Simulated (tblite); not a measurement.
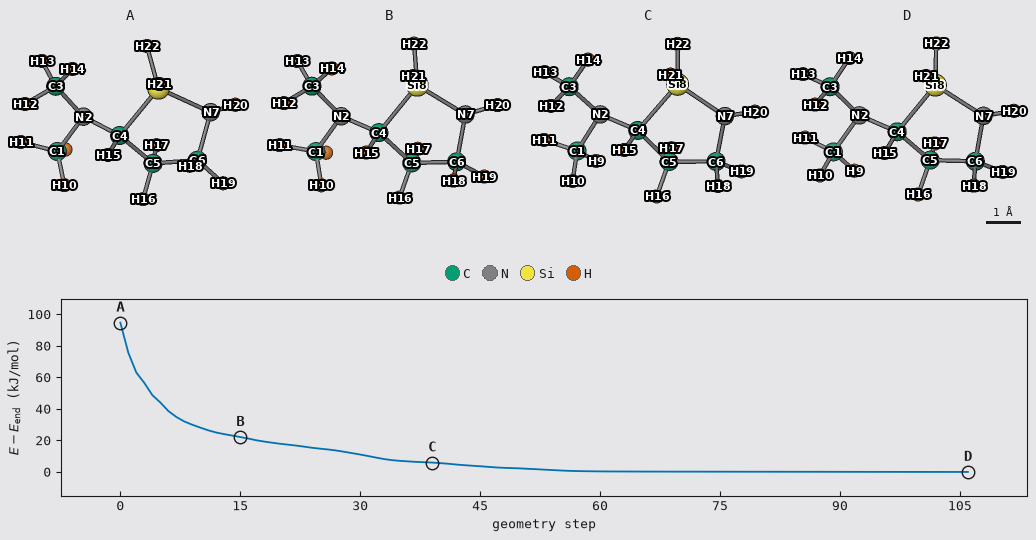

Frames of a relaxation of C5H14N2Si, marked on the history of the run. Style: ball-and-stick. Shown at a tilt.

Method: tblite, GFN2-xTB geometry optimisation, gas phase. 

> What happens along the run?

The atom that moves furthest after the best rigid fit is H9 (0.83 Å). Largest moves by element: H 0.83 Å, N 0.48 Å, Si 0.16 Å, C 0.12 Å. Some distances before and after: N7–Si8 1.809 → 1.713 Å, C1–H11 1.130 → 1.090 Å, C4–Si8 1.882 → 1.914 Å, N7–H20 1.035 → 1.005 Å. Bond angles that change, for instance: Si8–N7–H20 106.7° → 126.1°, C6–N7–Si8 97.8° → 114.6°, N7–C6–H18 103.7° → 111.5°. Among other motions, torsion angles change about C1–N2 by about 45°, N2–C3 by about 30°, C5–C6 by about 30°. The energy falls by 94.7 kJ/mol in 106 geometry steps. From step 0 to 15: H18 moves most (0.48 Å), energy −72.6 kJ/mol. From step 15 to 39: H13 moves most (0.47 Å), energy −16.2 kJ/mol. From step 39 to 106: H10 moves most (0.42 Å), energy −5.95 kJ/mol.

Time and hardware: the GFN2-xTB geometry optimisation behind this (22 atoms in its input) needed 1.5 s on one thread of Arm Neoverse N1, with a peak memory of 0.18 GiB. The host was shared with other jobs.
